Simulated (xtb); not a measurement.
# Geometry relaxation of C₈H₇N (part 1 of 2)

- system: C₈H₇N (indole), SMILES c1ccc2[nH]ccc2c1
- method: GFN2-xTB (xtb 6.7.1)

The geometry comes from this level: GFN2-xTB.

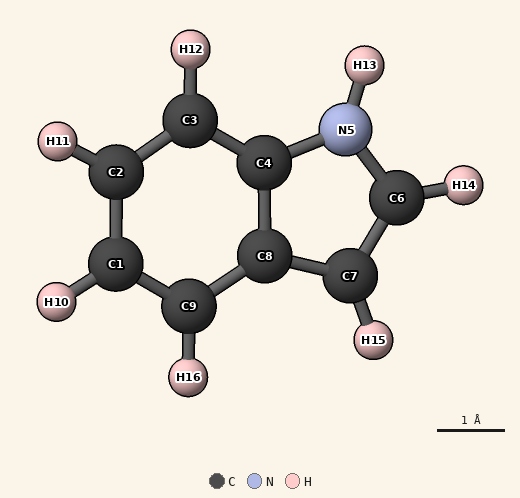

The starting structure (ball-and-stick view, seen at a tilt; atoms are numbered from 1 in the order of the input). Bond lengths as drawn: C–C 1.36 to 1.42 Å, C–H 1.07 to 1.08 Å, C–N 1.37 Å and H–N 1.01 Å.

**Input (coord)**
```
$coord
      0.795196753243     -2.664041404191      3.058370554617  c
      2.852825044041     -2.623242217161      1.401628763896  c
      2.861347708863     -1.097401755093     -0.708968550176  c
      0.747689038469      0.400036123322     -1.132097126741  c
      0.222685326526      2.068607599583     -3.028002655794  n
     -2.116001930788      3.093897405760     -2.623128833593  c
     -3.141915346587      2.115983033527     -0.478837702719  c
     -1.351758891467      0.379608183915      0.528386321707  c
     -1.304477943829     -1.184877177402      2.649471615770  c
      0.868669304968     -3.890379172767      4.689128611124  h
      4.464383483122     -3.814072031855      1.789665126327  h
      4.451438859168     -1.064728390398     -1.989654842096  h
      1.370845125326      2.481890703039     -4.484849217052  h
     -2.878393038507      4.460433955522     -3.914322002766  h
     -4.953463501437      2.565964618323      0.307571824044  h
     -2.889069991112     -1.227679474124      3.935638113452  h
$end
```

**File .CHRG**
```
0
```

**File .UHF**
```
0
```

Command:
```bash
xtb --opt vtight --parallel 1 -- coord | tee out.txt
```

**Log**
```
* xtb version 6.7.1
   ID    Z sym.   atoms
    1    6 c      1-4, 6-9
    2    7 n      5
    3    1 h      10-16

           -------------------------------------------------
          |                Calculation Setup                |
           -------------------------------------------------

          program call               : xtb --opt vtight --parallel 1 -- coord
          coordinate file            : coord
          omp threads                :                     1

           -------------------------------------------------
          |                 G F N 2 - x T B                 |
           -------------------------------------------------

      * Hamiltonian:
        H0-scaling (s, p, d)           1.850000    2.230000    2.230000
        zeta-weighting                 0.500000
      * Dispersion:
        s8                             2.700000
        a1                             0.520000
        a2                             5.000000
        s9                             5.000000
      * Repulsion:
        kExp                           1.500000    1.000000
        rExp                           1.000000
      * Coulomb:
        alpha                          2.000000
        third order                    shell-resolved
        anisotropic                    true
        a3                             3.000000
        a5                             4.000000
        cn-shift                       1.200000
        cn-exp                         4.000000
        max-rad                        5.000000

          ...................................................
          :                      SETUP                      :
          :.................................................:
          :  # basis functions                  43          :
          :  # atomic orbitals                  43          :
          :  # shells                           25          :
          :  # electrons                        44          :
          :  max. iterations                   250          :
          :  Hamiltonian                  GFN2-xTB          :
          :  restarted?                      false          :
          :  GBSA solvation                  false          :
          :  PC potential                    false          :
          :  electronic temp.          300.0000000     K    :
          :  accuracy                    1.0000000          :
          :  -> integral cutoff          0.2500000E+02      :
          :  -> integral neglect         0.1000000E-07      :
          :  -> SCF convergence          0.1000000E-05 Eh   :
          :  -> wf. convergence          0.1000000E-03 e    :
          :  Broyden damping             0.4000000          :
          :  net charge                          0          :
          :  unpaired electrons                  0          :
          ...................................................

 iter      E             dE          RMSdq      gap      omega  full diag
   1    -23.9991098 -0.239991E+02  0.350E+00    3.45       0.0  T
   2    -24.0453729 -0.462631E-01  0.242E+00    3.69       1.0  T
   3    -24.0518126 -0.643968E-02  0.133E+00    3.75       1.0  T
   4    -24.0529479 -0.113529E-02  0.578E-01    3.67       1.0  T
   5    -24.0566753 -0.372743E-02  0.116E-01    3.70       1.0  T
   6    -24.0567367 -0.613770E-04  0.577E-02    3.71       1.0  T
   7    -24.0567640 -0.273238E-04  0.209E-02    3.70       1.2  T
   8    -24.0567640 -0.364344E-07  0.788E-03    3.70       3.2  T
   9    -24.0567646 -0.556971E-06  0.200E-03    3.70      12.5  T
  10    -24.0567646 -0.222885E-07  0.105E-03    3.70      23.7  T
  11    -24.0567646 -0.594677E-08  0.474E-04    3.70      52.7  T
  12    -24.0567646 -0.160082E-08  0.142E-04    3.70     175.8  T

   *** convergence criteria satisfied after 12 iterations ***

         #    Occupation            Energy/Eh            Energy/eV
      -------------------------------------------------------------
         1        2.0000           -0.6686687             -18.1954
       ...           ...                  ...                  ...
        16        2.0000           -0.4524534             -12.3119
        17        2.0000           -0.4498684             -12.2415
        18        2.0000           -0.4239544             -11.5364
        19        2.0000           -0.4139587             -11.2644
        20        2.0000           -0.4115358             -11.1985
        21        2.0000           -0.3771232             -10.2620
        22        2.0000           -0.3623089              -9.8589 (HOMO)
        23                         -0.2261875              -6.1549 (LUMO)
        24                         -0.1924014              -5.2355
        25                         -0.1518808              -4.1329
        26                         -0.0645954              -1.7577
        27                          0.0284258               0.7735
       ...                                ...                  ...
        43                          0.7346904              19.9919
      -------------------------------------------------------------
                  HL-Gap            0.1361214 Eh            3.7041 eV
             Fermi-level           -0.2942482 Eh           -8.0069 eV

 SCC (total)                   0 d,  0 h,  0 min,  0.006 sec
 SCC setup                      ...        0 min,  0.000 sec (  1.082%)
 Dispersion                     ...        0 min,  0.000 sec (  1.108%)
 classical contributions        ...        0 min,  0.000 sec (  0.292%)
 integral evaluation            ...        0 min,  0.001 sec ( 13.437%)
 iterations                     ...        0 min,  0.003 sec ( 51.886%)
 molecular gradient             ...        0 min,  0.002 sec ( 30.873%)
 printout                       ...        0 min,  0.000 sec (  1.205%)

         :::::::::::::::::::::::::::::::::::::::::::::::::::::
         ::                     SUMMARY                     ::
         :::::::::::::::::::::::::::::::::::::::::::::::::::::
         :: total energy             -23.617247410276 Eh    ::
         :: gradient norm              0.000634134721 Eh/a0 ::
         :: HOMO-LUMO gap              3.704052389753 eV    ::
         ::.................................................::
         :: SCC energy               -24.056740078909 Eh    ::
         :: -> isotropic ES            0.004752538823 Eh    ::
         :: -> anisotropic ES          0.005199646551 Eh    ::
         :: -> anisotropic XC          0.013765662229 Eh    ::
         :: -> dispersion             -0.013877666226 Eh    ::
         :: repulsion energy           0.439492668633 Eh    ::
         :: add. restraining           0.000000000000 Eh    ::
         :: total charge              -0.000000000000 e     ::
         :::::::::::::::::::::::::::::::::::::::::::::::::::::

      -----------------------------------------------------------
     |                   =====================                   |
     |                        A N C O P T                        |
     |                   =====================                   |
     |               Approximate Normal Coordinate               |
     |                Rational Function Optimizer                |
      -----------------------------------------------------------
      -----------------------------------------------------------
     |                   =====================                   |
     |                        A N C O P T                        |
     |                   =====================                   |
     |               Approximate Normal Coordinate               |
     |                Rational Function Optimizer                |
      -----------------------------------------------------------

          ...................................................
          :                      SETUP                      :
          :.................................................:
          :   optimization level         verytight          :
          :   max. optcycles                   320          :
          :   ANC micro-cycles                  20          :
          :   degrees of freedom                42          :
          :.................................................:
          :   RF solver                   davidson          :
          :   write xtbopt.log                true          :
          :   linear?                        false          :
          :   energy convergence         0.1000000E-06 Eh   :
          :   grad. convergence          0.2000000E-03 Eh/α :
          :   maxmium RF displ.          1.0000000          :
          :   Hlow (freq-cutoff)         0.1000000E-01      :
          :   Hmax (freq-cutoff)         5.0000000          :
          :   S6 in model hess.         20.0000000          :
          ...................................................

generating ANC from exact Hessian ...
Using Lindh-Hessian (1995)
 Shifting diagonal of input Hessian by    1.9599377255877515E-003
 Lowest  eigenvalues of input Hessian
    0.000000    0.000000    0.000000    0.000000    0.000000    0.000000
    0.010000    0.010756    0.020367    0.024432    0.027445    0.040064
    0.048199    0.072362    0.074720    0.096068    0.099954    0.102192
 Highest eigenvalues
    1.760753    1.865835    1.996429    2.026552    2.092122    2.199311

........................................................................
.............................. CYCLE    1 ..............................
........................................................................

 iter      E             dE          RMSdq      gap      omega  full diag
   1    -24.0567646 -0.240568E+02  0.948E-05    3.70       0.0  T
   2    -24.0567646 -0.739320E-10  0.370E-05    3.70     676.5  T
   3    -24.0567646 -0.103029E-10  0.226E-05    3.70    1104.8  T
     SCC iter.                  ...        0 min,  0.001 sec
     gradient                   ...        0 min,  0.002 sec
 * total energy  :   -23.6172474 Eh     change       -0.5960032E-10 Eh
   gradient norm :     0.0006340 Eh/α   predicted     0.0000000E+00 (-100.00%)
   displ. norm   :     0.0060693 α      lambda       -0.9394660E-06
   maximum displ.:     0.0043428 α      in ANC's #5, #8, #7, ...

........................................................................
.............................. CYCLE    2 ..............................
........................................................................

 iter      E             dE          RMSdq      gap      omega  full diag
   1    -24.0568199 -0.240568E+02  0.840E-03    3.70       0.0  T
   2    -24.0568199 -0.524901E-08  0.499E-03    3.70       5.0  T
   3    -24.0568199  0.602878E-08  0.656E-04    3.70      38.1  T
   4    -24.0568199 -0.726003E-08  0.130E-04    3.70     192.8  T
     SCC iter.                  ...        0 min,  0.001 sec
     gradient                   ...        0 min,  0.002 sec
 * total energy  :   -23.6172476 Eh     change       -0.2271503E-06 Eh
   gradient norm :     0.0002612 Eh/α   predicted    -0.4703409E-06 ( 107.06%)
   displ. norm   :     0.0033137 α      lambda       -0.3879236E-06
   maximum displ.:     0.0023655 α      in ANC's #5, #8, #1, ...

........................................................................
.............................. CYCLE    3 ..............................
........................................................................

 iter      E             dE          RMSdq      gap      omega  full diag
   1    -24.0568215 -0.240568E+02  0.443E-03    3.70       0.0  T
   2    -24.0568215 -0.427100E-09  0.263E-03    3.70       9.5  T
   3    -24.0568215  0.212239E-09  0.172E-04    3.70     145.1  T
   4    -24.0568215 -0.377224E-09  0.441E-05    3.70     567.3  T
     SCC iter.                  ...        0 min,  0.001 sec
     gradient                   ...        0 min,  0.002 sec
 * total energy  :   -23.6172479 Eh     change       -0.2962222E-06 Eh
   gradient norm :     0.0000772 Eh/α   predicted    -0.1954622E-06 ( -34.01%)
   displ. norm   :     0.0007901 α      lambda       -0.1316345E-07
   maximum displ.:     0.0004175 α      in ANC's #4, #1, #5, ...

........................................................................
.............................. CYCLE    4 ..............................
........................................................................

 iter      E             dE          RMSdq      gap      omega  full diag
   1    -24.0568082 -0.240568E+02  0.800E-04    3.70       0.0  T
   2    -24.0568082 -0.816804E-10  0.471E-04    3.70      53.1  T
   3    -24.0568082  0.161325E-09  0.110E-04    3.70     227.9  T
     SCC iter.                  ...        0 min,  0.001 sec
     gradient                   ...        0 min,  0.002 sec
 * total energy  :   -23.6172479 Eh     change       -0.1408280E-07 Eh
   gradient norm :     0.0000344 Eh/α   predicted    -0.8691912E-08 ( -38.28%)
   displ. norm   :     0.0005031 α      lambda       -0.5570300E-08
   maximum displ.:     0.0002239 α      in ANC's #7, #2, #5, ...

   *** GEOMETRY OPTIMIZATION CONVERGED AFTER 4 ITERATIONS ***

------------------------------------------------------------------------
 total energy gain   :        -0.0000005 Eh       -0.0003 kcal/mol
 total RMSD          :         0.0008388 a0        0.0004 Å
 total power (kW/mol):        -0.0003528 (step)   -0.0915 (real)
------------------------------------------------------------------------

 ANCopt (total)                0 d,  0 h,  0 min,  0.015 sec
 optimizer setup                ...        0 min,  0.000 sec (  0.228%)
 model hessian                  ...        0 min,  0.001 sec (  5.219%)
 ANC generation                 ...        0 min,  0.000 sec (  1.073%)
 coordinate transformation      ...        0 min,  0.000 sec (  0.088%)
 single point calculation       ...        0 min,  0.014 sec ( 89.831%)
 optimization log               ...        0 min,  0.000 sec (  0.823%)
 hessian update                 ...        0 min,  0.000 sec (  0.082%)
 rational function              ...        0 min,  0.000 sec (  1.432%)

================
 final structure:
================
$coord
        0.79475135744610       -2.66506441705156        3.05786941853699      c
        2.85258052649832       -2.62325601856411        1.40167445488342      c
        2.86122636770452       -1.09755569447619       -0.70887123066452      c
        0.74753873434098        0.40002812366258       -1.13221585789727      c
        0.22339345960378        2.06936969037090       -3.02777965071689      n
       -2.11582875905686        3.09398601727347       -2.62328270094432      c
       -3.14150321136535        2.11667675302704       -0.47880726900521      c
       -1.35191789251921        0.37857384532396        0.52802572960383      c
       -1.30505019586558       -1.18581526841001        2.64891826543630      c
        0.86856960150339       -3.88996008488091        4.68951068705021      h
        4.46495041995370       -3.81319863002530        1.78994315858215      h
        4.45137812190952       -1.06461774788869       -1.98948616856563      h
        1.37103939342145        2.48133998100775       -4.48508085434091      h
       -2.87967182983353        4.46013549800484       -3.91405136162004      h
       -4.95279075401825        2.56650222110969        0.30788393621516      h
       -2.88866533972397       -1.22714426848347        3.93574944344674      h
$end

 Bond Distances (Angstroems)
```

Run time: the xtb run behind this (16 atoms in its input) took 0.04 s of wall time on one thread of AMD EPYC 9R45 (Zen 5). The host was shared with other jobs, which can slow a run.
